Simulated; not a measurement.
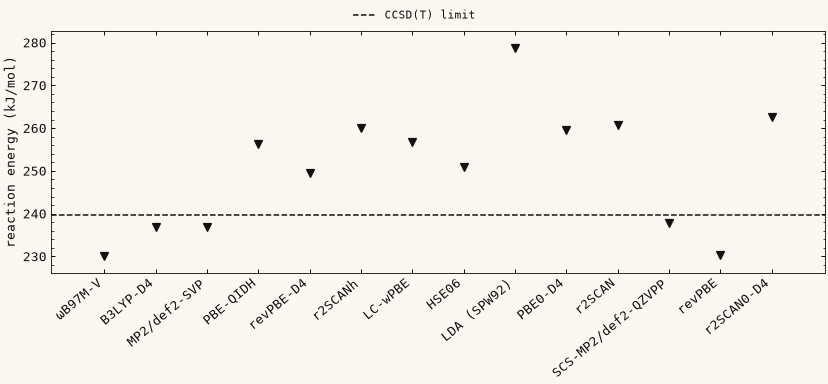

Electronic reaction energy of Si₂H₆TeO (O[SiH]([SiH3])[TeH]) → SiH₄TeO (O[SiH2][TeH]) + SiH₂ ([SiH2]) [singlet] (SMILES in brackets) at several levels (functionals in def2-TZVPP unless a basis is named), isolated molecules at PBE0-D4 triple-zeta geometries, minima by their frequencies, no zero-point or thermal terms. The line is frozen-core CCSD(T) at the basis limit (MP2 extrapolated from triple and quadruple zeta, plus CCSD(T) less MP2 in a smaller set). PBE-QIDH holds a correlation term that converges slowly with the basis, so part of the distance to the limit is basis error. No dispersion term is added to PBE-QIDH, r2SCANh, LC-wPBE, HSE06, r2SCAN and revPBE. The distance of MP2/def2-SVP and SCS-MP2/def2-QZVPP to the limit includes basis error. Core potentials past Kr. The limit lies 8.3 kJ/mol from CCSD(T)/def2-TZVPP, so the line itself is uncertain by a part of that.

What range do the values span, the line included?

From 230.1 kJ/mol (ωB97M-V) to 278.7 kJ/mol (LDA (SPW92)).

What do zero-point energy and temperature add?

Zero-point change −13.7 kJ/mol; at 298.15 K and 1 bar the CCSD(T) limit plus thermal terms gives an enthalpy of reaction of 228.9 and a free energy of 185.1 kJ/mol (harmonic PBE0-D4 modes, ideal gas).

Known limits of this run: outer-core shells are correlated without core-valence functions, which makes the correlated values less sure; spin-orbit coupling is left out, and with Te it can shift these values.
